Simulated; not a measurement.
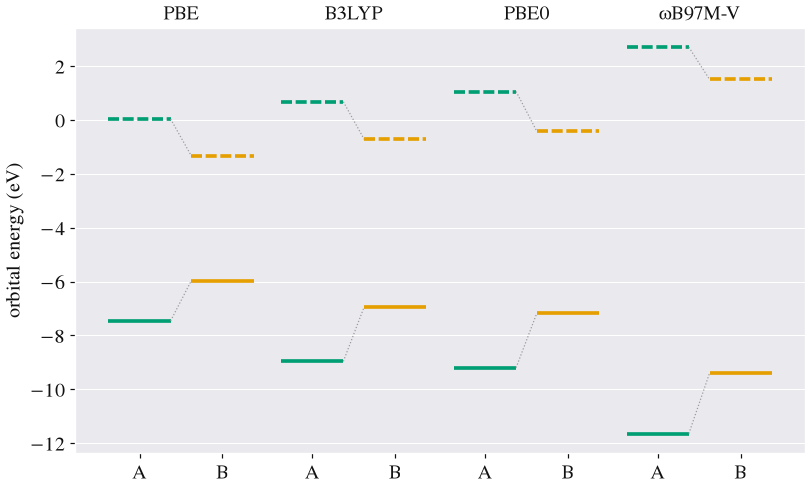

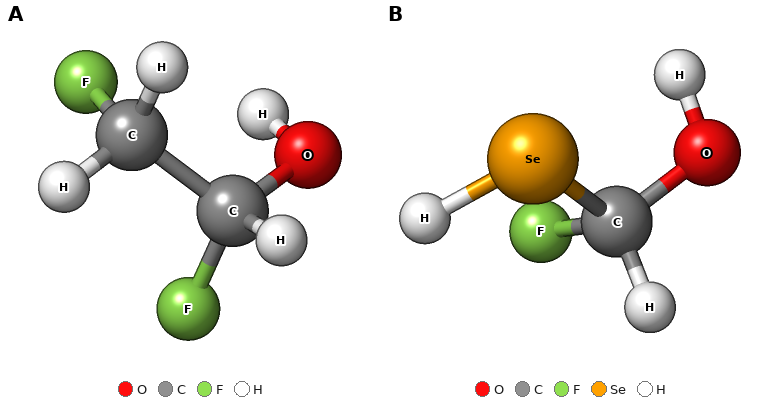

One change: A, C₂H₄F₂O (SMILES O[C@H](F)CF), becomes B, CH₃FOSe (SMILES O[C@H](F)[SeH]). CH₂F (bound through C) on C is replaced by SeH. HOMO (solid) and LUMO (dashed) computed in def2-TZVPP at PBE0-D4/def2-TZVP geometries, both minima by their frequencies, gas phase. Empty levels above zero depend strongly on the basis.

**What does the change do to HOMO and LUMO?**

PBE: the HOMO rises by 1.50 eV, the LUMO falls by 1.37 eV, and the separation goes from 7.50 to 4.63 eV. B3LYP: the HOMO rises by 2.02 eV, the LUMO falls by 1.39 eV, and the separation goes from 9.64 to 6.23 eV. PBE0: the HOMO rises by 2.02 eV, the LUMO falls by 1.48 eV, and the separation goes from 10.25 to 6.75 eV. ωB97M-V: the HOMO rises by 2.25 eV, the LUMO falls by 1.20 eV, and the separation goes from 14.35 to 10.90 eV.

**Do the functionals agree on the effect?**

They agree on the direction for both levels; the HOMO shift lies between 1.50 and 2.25 eV and the LUMO shift between −1.48 and −1.20 eV, while the separations themselves differ by up to 6.9 eV between functionals.

Note: one conformer of each flexible molecule.
